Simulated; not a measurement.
# Run report: PF5 (charge +1), single-point calculation

System: PF5, charge +1, multiplicity 2.
Method: CCSDT(Q)/STO-3G, UHF.

The geometry is that of the parent species in another charge or spin state. The geometry comes from this level: PBE0-D4/def2-TZVP.

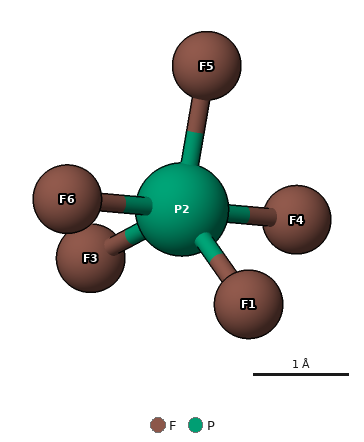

The structure as given in the input (ball-and-stick view, seen at a tilt; atoms are numbered from 1 in the order of the input).

## The input
```yaml
crystal:
  periodic: [false, false, false]
  atoms:
    - {symbol: F, position_ang: [-0.029730, -1.188600, 0.981750]}
    - {symbol: P, position_ang: [0.000000, 0.000000, -0.000000]}
    - {symbol: F, position_ang: [-1.313890, 0.531260, -0.607420]}
    - {symbol: F, position_ang: [0.153700, -1.003060, -1.209740]}
    - {symbol: F, position_ang: [1.343610, 0.657350, -0.374340]}
    - {symbol: F, position_ang: [-0.153690, 1.003060, 1.209740]}
basis:
  gaussian: {orbitals: STO-3G}
correlation: {method: ccsdt_q, frozen_orbitals: {F: 1, P: 5}}
magnetization: {spin_polarized: true, initial_magnetization: 1}
total_charge: 1
scf: {omitted_lower_state_checks: [cluster_reference, increment]}
```

Run on 1 thread of Arm Neoverse V2, 24 GiB of memory available, shared host.

Launch command:
```bash
dft run run.yaml --threads 1 --pin off --max-ram 3480MiB --events-out events.jsonl --progress --plain --runs-dir runs
```

## Output
```
Functional definition: HF
  name "HF"
  exchange = exact_x
  correlation = 0
these checks for a lower state are left out or cut short: cluster_reference, increment
710 factors; integrals over basis functions are off by at most 5.6e-8 eV
mean field evaluation 1: about -22485.7596 eV, gradient 2.6e1 eV
mean field evaluation 2: about -22485.8956 eV, gradient 2.6e1 eV
mean field evaluation 4: about -22491.4144 eV, gradient 2.4e0 eV
mean field evaluation 8: about -22491.9738 eV, gradient 5.3e-1 eV
mean field evaluation 16: about -22492.0078 eV, gradient 1.9e-2 eV
mean field evaluation 32: about -22493.6264 eV, gradient 3.0e-6 eV
mean field evaluation 64: about -22488.3301 eV, gradient 1.6e1 eV
mean field evaluation 96: about -22493.6264 eV, gradient 1.4e-3 eV
mean field evaluation 128: about -22493.6258 eV, gradient 2.0e-1 eV
mean field evaluation 160: about -22491.8190 eV, gradient 2.1e-1 eV
mean field evaluation 192: about -22492.0070 eV, gradient 3.1e-3 eV
mean field -22493.62638604 eV, -826.6255229595 hartree, gradient 1.5e-9 eV, S^2 0.752040; 17 other end points of the search recorded, 0 dependent functions left out
10 core orbitals not correlated: weight in the atoms' cores, before any rotation towards them, 1.000 or more for the frozen orbitals, at most 0.000 for the correlated occupied ones
reference -22493.62638604 eV, -826.6255229595 hartree; 20, 19 occupied and 4, 5 virtual orbitals, 710 factors
second order -2.99132669 eV of doubles, -0.00000000 eV of singles
cycle   1  -3.36027254 eV  change   -3.7e-1 eV  update   9.8e-2
cycle   2  -3.72430262 eV  change   -3.6e-1 eV  update   4.9e-2
cycle   3  -3.94270795 eV  change   -2.2e-1 eV  update   3.4e-2
cycle   4  -3.98600582 eV  change   -4.3e-2 eV  update   2.0e-2
cycle   5  -4.02970258 eV  change   -4.4e-2 eV  update   1.8e-2
cycle   6  -4.05045136 eV  change   -2.1e-2 eV  update   1.3e-2
cycle   7  -4.06826135 eV  change   -1.8e-2 eV  update   1.1e-2
cycle   8  -4.08415271 eV  change   -1.6e-2 eV  update   9.0e-3
cycle   9  -4.09719402 eV  change   -1.3e-2 eV  update   8.6e-3
cycle  10  -4.10417038 eV  change   -7.0e-3 eV  update   7.5e-3
cycle  11  -4.10684257 eV  change   -2.7e-3 eV  update   7.7e-3
cycle  12  -4.10700586 eV  change   -1.6e-4 eV  update   7.2e-3
cycle  13  -4.11156364 eV  change   -4.6e-3 eV  update   7.1e-3
cycle  14  -4.11773141 eV  change   -6.2e-3 eV  update   6.8e-3
cycle  15  -4.14980504 eV  change   -3.2e-2 eV  update   6.6e-3
cycle  16  -4.17200561 eV  change   -2.2e-2 eV  update   5.0e-3
cycle  17  -4.18452865 eV  change   -1.3e-2 eV  update   3.8e-3
cycle  18  -4.17946331 eV  change    5.1e-3 eV  update   2.5e-3
cycle  19  -4.18730421 eV  change   -7.8e-3 eV  update   2.1e-3
cycle  20  -4.19189638 eV  change   -4.6e-3 eV  update   1.2e-3
cycle  21  -4.18849590 eV  change    3.4e-3 eV  update   1.1e-3
cycle  22  -4.18999389 eV  change   -1.5e-3 eV  update   8.4e-4
cycle  23  -4.19175659 eV  change   -1.8e-3 eV  update   5.2e-4
cycle  24  -4.19171853 eV  change    3.8e-5 eV  update   4.6e-4
cycle  25  -4.19128424 eV  change    4.3e-4 eV  update   3.7e-4
cycle  26  -4.19115736 eV  change    1.3e-4 eV  update   3.0e-4
cycle  27  -4.19126963 eV  change   -1.1e-4 eV  update   2.4e-4
cycle  28  -4.19099754 eV  change    2.7e-4 eV  update   1.7e-4
cycle  29  -4.19087900 eV  change    1.2e-4 eV  update   1.4e-4
cycle  30  -4.19079627 eV  change    8.3e-5 eV  update   1.3e-4
cycle  31  -4.19066967 eV  change    1.3e-4 eV  update   8.9e-5
cycle  32  -4.19068952 eV  change   -2.0e-5 eV  update   7.7e-5
cycle  33  -4.19068998 eV  change   -4.6e-7 eV  update   8.9e-5
cycle  34  -4.19071761 eV  change   -2.8e-5 eV  update   8.4e-5
cycle  35  -4.19077107 eV  change   -5.3e-5 eV  update   1.2e-4
cycle  36  -4.19078710 eV  change   -1.6e-5 eV  update   6.0e-5
cycle  37  -4.19075089 eV  change    3.6e-5 eV  update   8.0e-5
cycle  38  -4.19070656 eV  change    4.4e-5 eV  update   4.0e-5
cycle  39  -4.19073201 eV  change   -2.5e-5 eV  update   3.5e-5
cycle  40  -4.19073556 eV  change   -3.5e-6 eV  update   3.2e-5
cycle  41  -4.19073780 eV  change   -2.2e-6 eV  update   3.8e-5
cycle  42  -4.19074937 eV  change   -1.2e-5 eV  update   2.9e-5
cycle  43  -4.19075522 eV  change   -5.9e-6 eV  update   2.8e-5
cycle  44  -4.19075651 eV  change   -1.3e-6 eV  update   2.7e-5
cycle  45  -4.19076039 eV  change   -3.9e-6 eV  update   2.9e-5
cycle  46  -4.19077025 eV  change   -9.9e-6 eV  update   2.8e-5
cycle  47  -4.19077520 eV  change   -4.9e-6 eV  update   2.9e-5
cycle  48  -4.19078656 eV  change   -1.1e-5 eV  update   2.5e-5
cycle  49  -4.19080938 eV  change   -2.3e-5 eV  update   2.5e-5
cycle  50  -4.19082749 eV  change   -1.8e-5 eV  update   2.5e-5
cycle  51  -4.19083059 eV  change   -3.1e-6 eV  update   2.4e-5
cycle  52  -4.19085413 eV  change   -2.4e-5 eV  update   2.8e-5
cycle  53  -4.19086793 eV  change   -1.4e-5 eV  update   2.7e-5
cycle  54  -4.19085467 eV  change    1.3e-5 eV  update   2.9e-5
cycle  55  -4.19086636 eV  change   -1.2e-5 eV  update   1.8e-5
cycle  56  -4.19084725 eV  change    1.9e-5 eV  update   3.2e-5
cycle  57  -4.19084405 eV  change    3.2e-6 eV  update   3.3e-5
cycle  58  -4.19082750 eV  change    1.7e-5 eV  update   1.9e-5
cycle  59  -4.19081926 eV  change    8.2e-6 eV  update   2.0e-5
cycle  60  -4.19080021 eV  change    1.9e-5 eV  update   9.0e-6
cycle  61  -4.19078806 eV  change    1.2e-5 eV  update   1.1e-5
cycle  62  -4.19078453 eV  change    3.5e-6 eV  update   4.9e-6
cycle  63  -4.19078088 eV  change    3.7e-6 eV  update   3.6e-6
cycle  64  -4.19077639 eV  change    4.5e-6 eV  update   5.8e-6
cycle  65  -4.19077606 eV  change    3.4e-7 eV  update   2.2e-6
perturbative correction -0.13087789 eV, -0.0048096738 hartree
Total energy: -22497.94803999 eV, -826.7843408128 hartree
Checks for a lower state left out: cluster_reference, increment
```

## Summary

| quantity | value |
| --- | --- |
| outcome | converged |
| total energy | −826.784341 hartree |
| SCF energy | −826.625523 hartree |
| MP2 energy | −826.735452 hartree |
| correlation energy | −0.158818 hartree |
| basis functions | 34 |
| T1 diagnostic | 0.087 |
| ⟨S²⟩ | 0.752 |
| SCF solution under orbital rotations | stable |
| wall time | 28 s |
| peak memory | 0.55 GiB |
